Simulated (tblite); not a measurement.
# C4HF5N: geometry relaxation (part 1 of 3)

System: C4HF5N, multiplicity 2, SMILES N#C[C](C(F)F)C(F)(F)F.
Method: GFN2-xTB geometry optimisation, gas phase (tblite 0.8.0).

It belongs to a series of runs on one base structure; here: H removed from sp3 C.

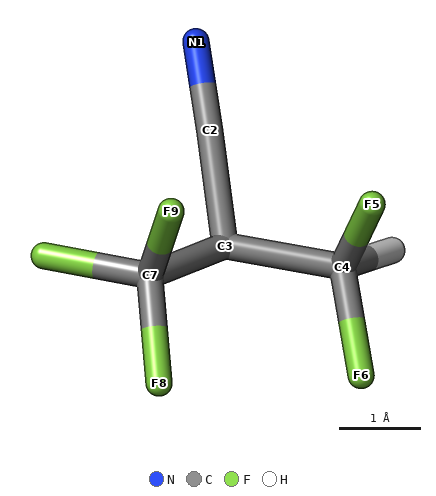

**Figure 1.** The starting structure (stick view, seen at a tilt; atoms are numbered from 1 in the order of the input).

**Input file**
```
{"job": {"kind": "relax", "xc": "GFN2-xTB", "basis": "xTB"}, "charge": 0, "multiplicity": 2}
N     -0.504200     2.702600     0.003900
C     -0.288800     1.593400     0.186700
C      0.008800     0.177700     0.466300
C     -1.180900    -0.659600     0.087200
F     -1.409900    -0.465900    -1.263200
F     -0.938600    -2.029000     0.306400
C      1.287400    -0.161600    -0.208500
F      1.640900    -1.482900    -0.000400
F      1.154400     0.083300    -1.566900
F      2.301500     0.657900     0.287300
H     -2.065300    -0.413200     0.715200
```

The first line tells a small driver script what to run in tblite; the rest is the geometry in Å.

Machine: 1 CPU thread, shared host.

Run as:
```bash
OMP_NUM_THREADS=1 python <driver script> task.json out
```

**Output**
```
step      E/eV     max force
  0    -966.39923    3.344
  1    -966.73906    3.120
  2    -966.70952    5.614
  3    -966.91768    0.720
  4    -966.93888    0.529
  5    -966.97977    0.595
  6    -967.00387    0.674
  7    -967.03774    0.444
  8    -967.05520    0.388
  9    -967.07382    0.464
 10    -967.09520    0.576
 11    -967.12176    0.765
 12    -967.14806    0.816
 13    -967.17019    0.392
 14    -967.18177    0.313
 15    -967.19281    0.279
 16    -967.19932    0.186
 17    -967.20137    0.155
 18    -967.20181    0.339
 19    -967.20262    0.090
 20    -967.20284    0.045
 21    -967.20311    0.086
 22    -967.20331    0.078
 23    -967.20353    0.044
 24    -967.20370    0.040
 25    -967.20384    0.046
 26    -967.20397    0.041
 27    -967.20411    0.029
 28    -967.20424    0.027
 29    -967.20435    0.037
 30    -967.20443    0.041
 31    -967.20450    0.032
 32    -967.20456    0.023
 33    -967.20462    0.021
 34    -967.20467    0.021
 35    -967.20471    0.021
 36    -967.20476    0.022
 37    -967.20484    0.034
 38    -967.20496    0.043
 39    -967.20517    0.050
 40    -967.20551    0.071
 41    -967.20616    0.094
 42    -967.20737    0.140
 43    -967.20897    0.178
 44    -967.21156    0.164
 45    -967.21175    0.348
 46    -967.21551    0.117
 47    -967.21690    0.158
 48    -967.21799    0.194
 49    -967.21924    0.080
 50    -967.21980    0.058
 51    -967.22080    0.134
 52    -967.22124    0.142
 53    -967.22184    0.132
 54    -967.22227    0.127
 55    -967.22287    0.095
 56    -967.22366    0.084
 57    -967.22195    0.269
 58    -967.22454    0.103
 59    -967.22485    0.050
 60    -967.22519    0.094
 61    -967.22540    0.045
 62    -967.22557    0.025
 63    -967.22584    0.028
 64    -967.22600    0.040
 65    -967.22614    0.030
 66    -967.22628    0.021
 67    -967.22634    0.017
 68    -967.22637    0.049
 69    -967.22641    0.049
 70    -967.22645    0.021
 71    -967.22651    0.019
 72    -967.22658    0.022
 73    -967.22675    0.044
 74    -967.22699    0.078
 75    -967.22729    0.080
 76    -967.22754    0.120
 77    -967.22802    0.116
 78    -967.22835    0.058
 79    -967.22889    0.100
 80    -967.22942    0.210
 81    -967.23008    0.103
 82    -967.23047    0.144
 83    -967.23126    0.144
 84    -967.23179    0.074
 85    -967.23245    0.087
 86    -967.23298    0.096
 87    -967.23384    0.073
 88    -967.23441    0.089
 89    -967.23521    0.104
 90    -967.23606    0.136
 91    -967.23678    0.093
 92    -967.23769    0.056
 93    -967.23830    0.051
 94    -967.23857    0.074
 95    -967.23904    0.075
 96    -967.23965    0.064
 97    -967.23999    0.046
 98    -967.24010    0.027
 99    -967.24015    0.023
100    -967.24017    0.021
101    -967.24021    0.015
102    -967.24024    0.016
103    -967.24029    0.021
104    -967.24036    0.027
105    -967.24052    0.041
106    -967.24083    0.075
107    -967.24122    0.076
108    -967.24177    0.061
109    -967.24170    0.132
110    -967.24217    0.084
111    -967.24226    0.040
112    -967.24235    0.044
113    -967.24246    0.049
114    -967.24261    0.053
115    -967.24284    0.054
116    -967.24313    0.057
117    -967.24377    0.075
118    -967.24498    0.081
119    -967.24647    0.068
120    -967.22870    0.785
121    -967.23017    0.694
122    -967.24330    0.260
123    -967.24665    0.206
124    -967.24765    0.163
125    -967.24886    0.076
126    -967.24455    0.437
127    -967.24965    0.042
128    -967.25017    0.130
129    -967.25103    0.170
130    -967.25160    0.238
131    -967.25288    0.107
132    -967.25463    0.147
133    -967.24850    0.680
134    -967.25656    0.260
135    -967.25822    0.140
136    -967.25920    0.386
137    -967.26130    0.080
138    -967.26306    0.103
139    -967.25586    0.734
140    -967.26589    0.063
141    -967.26763    0.091
142    -967.25981    0.710
143    -967.26989    0.060
144    -967.27154    0.061
145    -967.26325    0.750
146    -967.27350    0.050
147    -967.27488    0.054
148    -967.26384    0.714
149    -967.27650    0.059
150    -967.27760    0.069
151    -967.26804    0.716
152    -967.27915    0.053
153    -967.28013    0.064
154    -967.27072    0.689
155    -967.28148    0.052
156    -967.28230    0.060
157    -967.27859    0.474
158    -967.28362    0.060
159    -967.28430    0.064
160    -967.28295    0.379
161    -967.28540    0.063
162    -967.28585    0.067
163    -967.28644    0.163
164    -967.28700    0.077
165    -967.28735    0.035
166    -967.28789    0.046
167    -967.28804    0.059
168    -967.28811    0.022
169    -967.28812    0.018
170    -967.28814    0.006
```

**Trajectory as extended XYZ (Å, eV, eV/Å), 42 of the 171 frames kept, from step=0 to step=170**
```
11
Properties=species:S:1:pos:R:3:forces:R:3 step=0 energy=-966.39923
N    -0.5042    2.7026    0.0039   -0.0750   0.2160  -0.1170
C    -0.2888    1.5934    0.1867    0.5250  -2.1160   1.2670
C     0.0088    0.1777    0.4663   -1.1610   2.5570  -1.8150
C    -1.1809   -0.6596    0.0872    0.1350  -1.5480   0.4220
F    -1.4099   -0.4659   -1.2632   -0.1690  -0.4510   1.2010
F    -0.9386   -2.0290    0.3064   -0.3360   1.7500  -0.5560
C     1.2874   -0.1616   -0.2085    1.4500  -0.5370   0.2880
F     1.6409   -1.4829   -0.0004   -0.0950   2.0310  -0.6240
F     1.1544    0.0833   -1.5669    0.6960  -0.5080   1.5360
F     2.3015    0.6579    0.2873   -1.0930  -1.3710  -1.0020
H    -2.0653   -0.4132    0.7152    0.1240  -0.0230  -0.6000
11
Properties=species:S:1:pos:R:3:forces:R:3 step=4 energy=-966.93888
N    -0.5016    2.6860    0.0078    0.0150  -0.0350   0.1600
C    -0.2840    1.5743    0.2316   -0.1100   0.2990   0.2530
C    -0.0219    0.2284    0.3937   -0.0680   0.0410  -0.1820
C    -1.1786   -0.6818    0.1064   -0.0860   0.0450  -0.0030
F    -1.4288   -0.4936   -1.2229   -0.4230  -0.3170   0.0110
F    -0.9404   -1.9842    0.2879    0.1600   0.0450   0.0000
C     1.3018   -0.1601   -0.1954   -0.0070   0.0370  -0.0460
F     1.6461   -1.4266   -0.0195    0.0790   0.0540   0.0340
F     1.1943    0.0590   -1.5228    0.4380  -0.1610  -0.1660
F     2.2855    0.6142    0.2562    0.1970  -0.0770  -0.0040
H    -2.0670   -0.4131    0.6910   -0.1950   0.0680  -0.0580
11
Properties=species:S:1:pos:R:3:forces:R:3 step=8 energy=-967.05520
N    -0.5068    2.7192    0.0605   -0.0510   0.1360   0.3250
C    -0.3017    1.6095    0.3064    0.1360  -0.2050  -0.3000
C    -0.0395    0.2541    0.3216    0.0600   0.0100  -0.2710
C    -1.2094   -0.6749    0.0960    0.0490  -0.0010  -0.1610
F    -1.5583   -0.5861   -1.2190   -0.0700   0.0070  -0.0590
F    -0.8958   -1.9623    0.2994   -0.0630   0.1120   0.2060
C     1.3215   -0.1501   -0.2214    0.0790  -0.0740  -0.0620
F     1.6592   -1.4146   -0.0008   -0.1750  -0.0530   0.1420
F     1.3234    0.0140   -1.5599    0.0130   0.0460   0.0300
F     2.3242    0.5933    0.2557   -0.2250   0.1170   0.0650
H    -2.1113   -0.3994    0.6754    0.2470  -0.0950   0.0860
11
Properties=species:S:1:pos:R:3:forces:R:3 step=12 energy=-967.14806
N    -0.5196    2.7590    0.2158    0.1850  -0.7420   0.2230
C    -0.2853    1.6199    0.2683   -0.1940   0.7620  -0.2190
C    -0.0422    0.2741    0.1792   -0.1590  -0.1120  -0.2450
C    -1.2218   -0.6683    0.0447    0.1000   0.0620   0.1560
F    -1.6864   -0.6673   -1.2359    0.2070  -0.0970   0.1760
F    -0.8739   -1.9224    0.3658    0.0110  -0.1460  -0.2030
C     1.3480   -0.1606   -0.2580   -0.4210   0.1290   0.1250
F     1.6233   -1.4216    0.0551    0.0880   0.1330  -0.1310
F     1.4439   -0.0169   -1.5929    0.1170  -0.1870   0.0640
F     2.2945    0.6117    0.2798   -0.0110  -0.0610   0.0240
H    -2.0751   -0.4050    0.6919    0.0760   0.2600   0.0310
11
Properties=species:S:1:pos:R:3:forces:R:3 step=17 energy=-967.20137
N    -0.5128    2.7646    0.3650    0.0580  -0.1410  -0.0290
C    -0.2962    1.6376    0.2063   -0.1020   0.0460   0.0410
C    -0.0685    0.2943    0.0441    0.0500  -0.0140   0.0720
C    -1.2234   -0.6702    0.0324    0.0200   0.0070   0.0070
F    -1.7445   -0.7475   -1.2191   -0.0170  -0.0060   0.0070
F    -0.8542   -1.9143    0.3748   -0.0230   0.0400  -0.0120
C     1.3337   -0.1550   -0.2830    0.0650  -0.0200  -0.0170
F     1.6010   -1.4048    0.0787   -0.0330  -0.0020   0.0100
F     1.5516   -0.0739   -1.6069    0.0130   0.0080  -0.0210
F     2.2500    0.6212    0.3075   -0.0560   0.0470  -0.0210
H    -2.0313   -0.3494    0.7142    0.0260   0.0350  -0.0360
11
Properties=species:S:1:pos:R:3:forces:R:3 step=21 energy=-967.20311
N    -0.5100    2.7617    0.3557    0.0150  -0.0840  -0.0090
C    -0.3023    1.6317    0.2110   -0.0050   0.0500   0.0320
C    -0.0646    0.2897    0.0575   -0.0090   0.0010  -0.0100
C    -1.2210   -0.6695    0.0345   -0.0170  -0.0180  -0.0150
F    -1.7398   -0.7423   -1.2195    0.0060   0.0090   0.0040
F    -0.8578   -1.9150    0.3725   -0.0180  -0.0150   0.0120
C     1.3355   -0.1555   -0.2821    0.0100   0.0040  -0.0190
F     1.6015   -1.4059    0.0772    0.0120   0.0110   0.0020
F     1.5463   -0.0709   -1.6079    0.0040  -0.0060   0.0180
F     2.2492    0.6252    0.3044   -0.0070   0.0200  -0.0120
H    -2.0316   -0.3466    0.7107    0.0090   0.0290  -0.0040
11
Properties=species:S:1:pos:R:3:forces:R:3 step=25 energy=-967.20384
N    -0.5076    2.7561    0.3652   -0.0150   0.0280   0.0160
C    -0.3044    1.6268    0.2165    0.0330  -0.0290  -0.0130
C    -0.0656    0.2871    0.0477    0.0090  -0.0100   0.0050
C    -1.2225   -0.6710    0.0310   -0.0060   0.0070   0.0110
F    -1.7465   -0.7468   -1.2195    0.0010  -0.0120  -0.0140
F    -0.8633   -1.9158    0.3771   -0.0230   0.0030  -0.0050
C     1.3369   -0.1541   -0.2862    0.0050   0.0020   0.0060
F     1.6031   -1.4025    0.0809    0.0240   0.0110   0.0110
F     1.5576   -0.0758   -1.6092   -0.0100  -0.0030  -0.0220
F     2.2439    0.6339    0.3015    0.0020   0.0050   0.0010
H    -2.0262   -0.3353    0.7088   -0.0200  -0.0020   0.0040
11
Properties=species:S:1:pos:R:3:forces:R:3 step=29 energy=-967.20435
N    -0.5085    2.7510    0.3674    0.0100  -0.0140   0.0130
C    -0.2983    1.6225    0.2197   -0.0270   0.0250  -0.0050
C    -0.0637    0.2824    0.0495   -0.0020   0.0050   0.0040
C    -1.2255   -0.6709    0.0309    0.0030   0.0060  -0.0050
F    -1.7448   -0.7469   -1.2222    0.0040   0.0040   0.0140
F    -0.8746   -1.9174    0.3786    0.0000   0.0040   0.0020
C     1.3393   -0.1533   -0.2872   -0.0010  -0.0090   0.0000
F     1.6126   -1.3985    0.0844    0.0210  -0.0090  -0.0020
F     1.5553   -0.0771   -1.6119   -0.0020  -0.0100   0.0170
F     2.2429    0.6411    0.2977    0.0040   0.0020  -0.0190
H    -2.0292   -0.3303    0.7071   -0.0080  -0.0040  -0.0190
11
Properties=species:S:1:pos:R:3:forces:R:3 step=33 energy=-967.20462
N    -0.5076    2.7493    0.3731    0.0000  -0.0020   0.0090
C    -0.2999    1.6211    0.2207    0.0060  -0.0030   0.0010
C    -0.0631    0.2809    0.0505   -0.0010  -0.0020   0.0000
C    -1.2268   -0.6700    0.0306    0.0000  -0.0070   0.0000
F    -1.7444   -0.7473   -1.2225    0.0030   0.0060  -0.0200
F    -0.8802   -1.9173    0.3802    0.0130   0.0050   0.0100
C     1.3408   -0.1542   -0.2873    0.0010   0.0050   0.0070
F     1.6219   -1.3974    0.0865   -0.0120   0.0070   0.0080
F     1.5547   -0.0812   -1.6120   -0.0120  -0.0110  -0.0100
F     2.2430    0.6460    0.2918    0.0040   0.0020  -0.0040
H    -2.0330   -0.3271    0.7024    0.0000  -0.0010  -0.0010
11
Properties=species:S:1:pos:R:3:forces:R:3 step=37 energy=-967.20484
N    -0.5070    2.7469    0.3817   -0.0010   0.0080   0.0000
C    -0.2993    1.6200    0.2207    0.0000   0.0000   0.0210
C    -0.0631    0.2799    0.0501    0.0010   0.0090   0.0040
C    -1.2275   -0.6701    0.0288    0.0050   0.0130  -0.0060
F    -1.7416   -0.7462   -1.2269    0.0180  -0.0200   0.0210
F    -0.8809   -1.9156    0.3843   -0.0010   0.0000  -0.0200
C     1.3412   -0.1540   -0.2868   -0.0080  -0.0030  -0.0190
F     1.6252   -1.3950    0.0915   -0.0100   0.0010   0.0140
F     1.5500   -0.0879   -1.6134   -0.0020  -0.0060   0.0050
F     2.2435    0.6504    0.2858   -0.0020  -0.0020  -0.0110
H    -2.0351   -0.3256    0.6982    0.0000   0.0000  -0.0090
11
Properties=species:S:1:pos:R:3:forces:R:3 step=41 energy=-967.20616
N    -0.5027    2.7389    0.4359   -0.0140   0.0330  -0.0010
C    -0.2984    1.6153    0.2483    0.0190   0.0840   0.0370
C    -0.0628    0.2814    0.0504    0.0040   0.0470  -0.0070
C    -1.2290   -0.6642    0.0170    0.0130  -0.0310   0.0020
F    -1.7187   -0.7599   -1.2456    0.0220  -0.0220  -0.0260
F    -0.8797   -1.9026    0.3953   -0.0470  -0.0400  -0.0050
C     1.3394   -0.1519   -0.2938    0.0200  -0.0470   0.0190
F     1.6360   -1.3748    0.1335   -0.0100  -0.0360  -0.0070
F     1.5259   -0.1405   -1.6248    0.0060   0.0050   0.0300
F     2.2492    0.6741    0.2355   -0.0550   0.0180  -0.0540
H    -2.0537   -0.3130    0.6623    0.0410  -0.0120   0.0120
11
Properties=species:S:1:pos:R:3:forces:R:3 step=46 energy=-967.21551
N    -0.4932    2.7258    0.6358    0.0240  -0.0150  -0.0100
C    -0.2817    1.6216    0.3581   -0.0420   0.0440   0.0170
C    -0.0629    0.3066    0.0497   -0.0260  -0.0640   0.0940
C    -1.2222   -0.6492   -0.0287   -0.0060  -0.0050  -0.0390
F    -1.6030   -0.8137   -1.3203    0.0040   0.0080  -0.0150
F    -0.8935   -1.8692    0.4307   -0.0200   0.0300   0.0120
C     1.3254   -0.1560   -0.3118   -0.0700   0.0850  -0.0290
F     1.6636   -1.3005    0.2803    0.0280   0.0450  -0.0330
F     1.4262   -0.3393   -1.6361    0.0430  -0.0870  -0.0350
F     2.2423    0.7550    0.0225    0.0410  -0.0240   0.0290
H    -2.0956   -0.2784    0.5338    0.0240  -0.0170   0.0100
11
Properties=species:S:1:pos:R:3:forces:R:3 step=50 energy=-967.21980
N    -0.4866    2.7193    0.6970    0.0140   0.0040   0.0040
C    -0.2800    1.6181    0.4057   -0.0120  -0.0490   0.0020
C    -0.0630    0.3076    0.0715    0.0080   0.0240  -0.0320
C    -1.2216   -0.6452   -0.0454   -0.0080   0.0130   0.0000
F    -1.5507   -0.8234   -1.3491    0.0100   0.0150   0.0230
F    -0.9141   -1.8598    0.4430    0.0000   0.0070  -0.0020
C     1.3184   -0.1513   -0.3190    0.0340  -0.0210  -0.0350
F     1.6892   -1.2621    0.3223    0.0080   0.0570   0.0050
F     1.3856   -0.4171   -1.6323   -0.0080   0.0040   0.0320
F     2.2390    0.7818   -0.0626   -0.0260  -0.0370   0.0050
H    -2.1108   -0.2651    0.4827   -0.0200  -0.0160  -0.0030
11
Properties=species:S:1:pos:R:3:forces:R:3 step=54 energy=-967.22227
N    -0.4745    2.7012    0.7901    0.0240  -0.1250  -0.0050
C    -0.2760    1.6066    0.4652    0.0110   0.0970  -0.0220
C    -0.0641    0.3148    0.0653   -0.0110  -0.0140   0.0500
C    -1.2226   -0.6367   -0.0675   -0.0170   0.0220  -0.0110
F    -1.4975   -0.8424   -1.3783   -0.0270  -0.0220   0.0120
F    -0.9367   -1.8408    0.4628    0.0190   0.0200  -0.0210
C     1.3141   -0.1490   -0.3345   -0.0230  -0.0030   0.0020
F     1.7207   -1.2003    0.3837   -0.0090   0.0020   0.0100
F     1.3486   -0.5160   -1.6215    0.0240   0.0160   0.0260
F     2.2253    0.8114   -0.1690    0.0020   0.0120  -0.0290
H    -2.1319   -0.2461    0.4176    0.0070  -0.0050  -0.0120
11
Properties=species:S:1:pos:R:3:forces:R:3 step=58 energy=-967.22454
N    -0.4585    2.6722    0.8848   -0.0100   0.0950   0.0330
C    -0.2682    1.5985    0.4977    0.0330  -0.0920  -0.0320
C    -0.0689    0.3215    0.0488    0.0010   0.0000   0.0160
C    -1.2273   -0.6271   -0.0902   -0.0020   0.0050  -0.0170
F    -1.4724   -0.8679   -1.3996   -0.0310  -0.0270   0.0110
F    -0.9443   -1.8153    0.4791   -0.0180  -0.0130  -0.0240
C     1.3082   -0.1478   -0.3466    0.0040   0.0140   0.0200
F     1.7422   -1.1409    0.4389   -0.0160   0.0020   0.0020
F     1.3372   -0.5988   -1.6036   -0.0090  -0.0220  -0.0070
F     2.2050    0.8355   -0.2602    0.0380   0.0460  -0.0010
H    -2.1475   -0.2272    0.3649    0.0100  -0.0080  -0.0020
11
Properties=species:S:1:pos:R:3:forces:R:3 step=62 energy=-967.22557
N    -0.4484    2.6525    0.9357    0.0140   0.0050  -0.0020
C    -0.2606    1.5880    0.5207   -0.0100  -0.0050   0.0020
C    -0.0699    0.3217    0.0390    0.0000   0.0090  -0.0110
C    -1.2323   -0.6225   -0.1044    0.0050  -0.0110  -0.0010
F    -1.4680   -0.8864   -1.4097   -0.0090   0.0010  -0.0040
F    -0.9608   -1.8038    0.4865   -0.0050  -0.0140  -0.0100
C     1.3092   -0.1440   -0.3542    0.0080   0.0100   0.0010
F     1.7590   -1.1020    0.4668    0.0020   0.0100   0.0060
F     1.3380   -0.6439   -1.5922   -0.0180   0.0010   0.0180
F     2.1938    0.8549   -0.3106    0.0080  -0.0050  -0.0020
H    -2.1545   -0.2119    0.3364    0.0050  -0.0010   0.0030
11
Properties=species:S:1:pos:R:3:forces:R:3 step=66 energy=-967.22628
N    -0.4267    2.6263    1.0143    0.0020   0.0130   0.0000
C    -0.2552    1.5761    0.5580    0.0040  -0.0130  -0.0080
C    -0.0743    0.3283    0.0268   -0.0030  -0.0010   0.0100
C    -1.2354   -0.6166   -0.1264   -0.0020  -0.0030  -0.0040
F    -1.4453   -0.9070   -1.4294   -0.0050   0.0080  -0.0040
F    -0.9770   -1.7872    0.4941    0.0050  -0.0030  -0.0120
C     1.3055   -0.1378   -0.3634   -0.0020  -0.0150   0.0140
F     1.7823   -1.0337    0.5137    0.0050   0.0150   0.0100
F     1.3202   -0.7205   -1.5623    0.0050   0.0030  -0.0100
F     2.1772    0.8726   -0.3995   -0.0110  -0.0050  -0.0060
H    -2.1658   -0.1977    0.2880    0.0030   0.0020   0.0090
11
Properties=species:S:1:pos:R:3:forces:R:3 step=70 energy=-967.22645
N    -0.4171    2.6151    1.0398   -0.0040   0.0150  -0.0050
C    -0.2529    1.5702    0.5690    0.0090  -0.0190   0.0010
C    -0.0758    0.3272    0.0251    0.0010   0.0020   0.0010
C    -1.2380   -0.6152   -0.1339    0.0010   0.0020   0.0040
F    -1.4399   -0.9116   -1.4364   -0.0070   0.0150  -0.0030
F    -0.9869   -1.7840    0.4939    0.0060  -0.0010  -0.0090
C     1.3048   -0.1369   -0.3651   -0.0020   0.0020  -0.0030
F     1.7962   -1.0061    0.5304    0.0000  -0.0050   0.0050
F     1.3161   -0.7452   -1.5509    0.0060  -0.0130   0.0060
F     2.1678    0.8795   -0.4314   -0.0070   0.0100  -0.0020
H    -2.1689   -0.1905    0.2734   -0.0040  -0.0080   0.0040
11
Properties=species:S:1:pos:R:3:forces:R:3 step=75 energy=-967.22729
N    -0.3929    2.6049    1.0696    0.0050  -0.0620  -0.0040
C    -0.2424    1.5555    0.6026   -0.0250   0.0760  -0.0080
C    -0.0791    0.3218    0.0350    0.0070  -0.0080  -0.0200
C    -1.2431   -0.6124   -0.1476   -0.0150   0.0040  -0.0140
F    -1.4344   -0.8890   -1.4565    0.0040   0.0040   0.0100
F    -0.9992   -1.7891    0.4675    0.0120  -0.0280  -0.0140
C     1.3008   -0.1367   -0.3641    0.0110   0.0000   0.0100
F     1.8309   -0.9396    0.5724    0.0020  -0.0030  -0.0020
F     1.3063   -0.8121   -1.5107   -0.0190  -0.0340   0.0050
F     2.1366    0.8939   -0.5086    0.0310   0.0320   0.0100
H    -2.1782   -0.1944    0.2544   -0.0130   0.0190   0.0270
```

Time and hardware: the GFN2-xTB geometry optimisation behind this (11 atoms in its input) took 1 s of wall time on one thread of Arm Neoverse V1, with a peak memory of 0.18 GiB. The machine was shared with other jobs.
